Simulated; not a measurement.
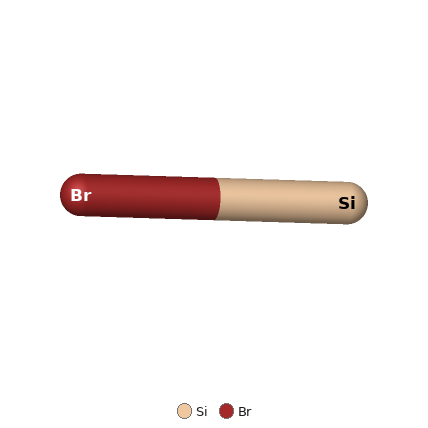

The picture shows the input geometry.

The calculation was set up as follows.

```yaml
crystal:
  periodic: [false, false, false]
  atoms:
    - {symbol: Si, position_ang: [-0.000000, -0.000000, 0.055634]}
    - {symbol: Br, position_ang: [0.000000, 0.000000, 2.286986]}
basis:
  gaussian: {orbitals: def2-SVP}
magnetization: {spin_polarized: true, initial_magnetization: 1}
hamiltonian: {xc: {name: revPBE}}
md: {timestep: 1 fs, n_steps: 50, ensemble: nvt_nose_hoover, temperature: 1000, initial_velocities: maxwell_boltzmann, seed: 449}
```

It was started with:

```sh
dft run in.yaml --threads 4 --pin off --events-out ev --progress --plain --max-ram 10444MiB
```

Output (its end):

```
mean field -77904.39771953 eV, -2862.9338106952 hartree, gradient 3.4e-5 eV, S^2 0.754454; 2 other end points of the search recorded, 0 dependent functions left out
the calculation of the forces begins
reference -77904.39774937 eV, -2862.9338117920 hartree; 25, 24 occupied and 25, 26 virtual orbitals, 541 factors
md step    50: t =    50.00 fs  T =   152.7 K  F+E_penalty+E_count = -77904.39771953 eV  E_kin = 0.006578 eV  conserved = -77904.39464950 eV  (48 SCF iters)
Total energy: -77904.39774937 eV, -2862.9338117920 hartree
Atom 0 at    -0.000000     0.000000    -0.039075 Å, force     0.000000     0.000000     0.966994 eV/Å
Atom 1 at     0.000000    -0.000000     2.320275 Å, force    -0.000000    -0.000000    -0.966994 eV/Å
Dipole moment:     0.000000     0.000000    -0.238500 e Å
```

The calculation finished and met its thresholds.

The calculation behind this (2 atoms in its input) needed 12 s of wall time on 4 threads of Intel Xeon Platinum 8488C. The host was shared with other jobs. The program was a development build.
